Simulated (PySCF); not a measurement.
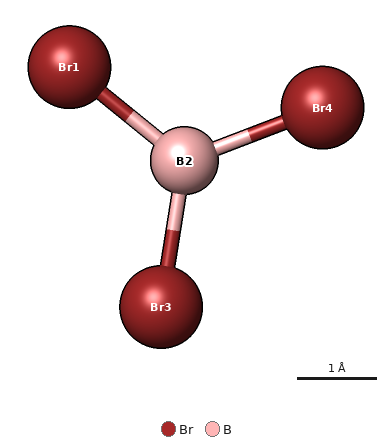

Figure 1. The structure (ball-and-stick view, seen on its broad side; atoms are numbered from 1 in the order of the input). Bond lengths as drawn: B–Br 1.88 Å.

# BBr₃: NMR shielding calculation

The run: NMR shielding calculation of BBr₃ (boron tribromide), SMILES BrB(Br)Br. Method and program: GIAO PBE0/3-21G NMR shielding, non-relativistic, gas phase (PySCF 2.14.0).

The geometry comes from this level: GFN2-xTB. It belongs to a series of runs on one base structure; here: PBE0/3-21G; conv 1e-06; level_shift 0.3. Figures and captions count atoms from 1; the log counts them from 0 in places.

Input file:
```
{"job": {"kind": "nmr", "xc": "PBE0", "basis": "3-21G", "pop": true, "scf": {"conv": 1e-06, "level_shift": 0.3}}, "charge": 0, "multiplicity": 1}
Br     1.844563    -0.357369    -0.304558
B      0.002743     0.001145    -0.223522
Br    -0.649934     1.685643    -0.738757
Br    -1.187137    -1.324646     0.372342
```

The first line tells a small driver script what to run in PySCF; the rest is the geometry in Å.

Hardware: 1 CPU thread, shared host.

Run as:
```bash
OMP_NUM_THREADS=1 python <driver script> task.json out
```

The program's output:
```
final grid: 50432 points
cycle   1  E = -7709.0445994134  dE = -7.317e+00  |g| = 6.032e-01  |ddm| = 2.301e+00
cycle   2  E = -7709.1454516692  dE = -1.009e-01  |g| = 3.930e-01  |ddm| = 1.589e+00
cycle   3  E = -7709.1845304766  dE = -3.908e-02  |g| = 1.383e-01  |ddm| = 3.528e-01
cycle   4  E = -7709.1902501148  dE = -5.720e-03  |g| = 3.932e-02  |ddm| = 1.725e-01
cycle   5  E = -7709.1907455284  dE = -4.954e-04  |g| = 1.234e-02  |ddm| = 5.682e-02
cycle   6  E = -7709.1907970375  dE = -5.151e-05  |g| = 4.251e-03  |ddm| = 2.098e-02
cycle   7  E = -7709.1908034086  dE = -6.371e-06  |g| = 1.530e-03  |ddm| = 7.582e-03
cycle   8  E = -7709.1908042713  dE = -8.627e-07  |g| = 5.879e-04  |ddm| = 2.679e-03
level shift removed, Fock matrix diagonalised once more
converged SCF energy = -7709.1908042713

GIAO shielding tensors (ppm)
atom      isotropic    diamagn.    paramagn.     s11        s22        s33       span
  0 Br    2038.227    3110.092   -1071.865   1476.125   2236.487   2402.070    925.946
  1 B       56.901     197.778    -140.877     37.632     37.664     95.407     57.774
  2 Br    2037.922    3110.056   -1072.134   1475.561   2236.881   2401.323    925.762
  3 Br    2037.987    3110.149   -1072.162   1475.698   2236.779   2401.483    925.785
```

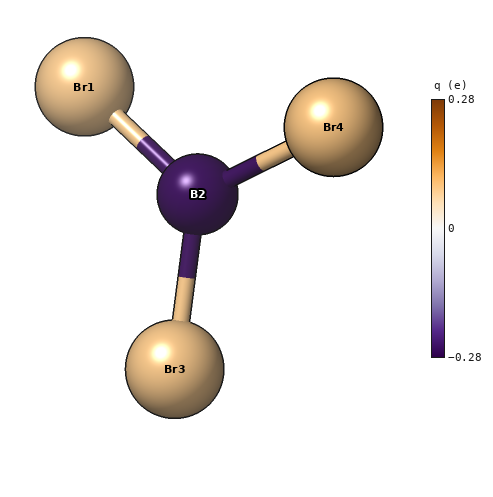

Figure 2. IAO charges, as the colour of each atom (ball-and-stick view, seen at a tilt; atoms are numbered from 1 in the order of the input). By element: Br +0.09 and B −0.27 e.

Key numbers:

| quantity | value |
| --- | --- |
| outcome | converged |
| total energy | −7709.190804 hartree |
| HOMO | −8.02 eV |
| LUMO | −1.79 eV |
| dipole moment | 0.00 D |
| isotropic shielding, Br | 2037.9 to 2038.2 ppm |
| isotropic shielding, B | 56.9 ppm |
| wall time | 4 s |
| peak memory | 0.49 GiB |

Remarks:

Settings chosen away from the usual ones: PBE0/3-21G; conv 1e-06; level_shift 0.3. Spin–orbit coupling is left out, which matters for the heavy atoms.

Hardware used: one thread of Arm Neoverse V2. The machine was shared with other jobs.
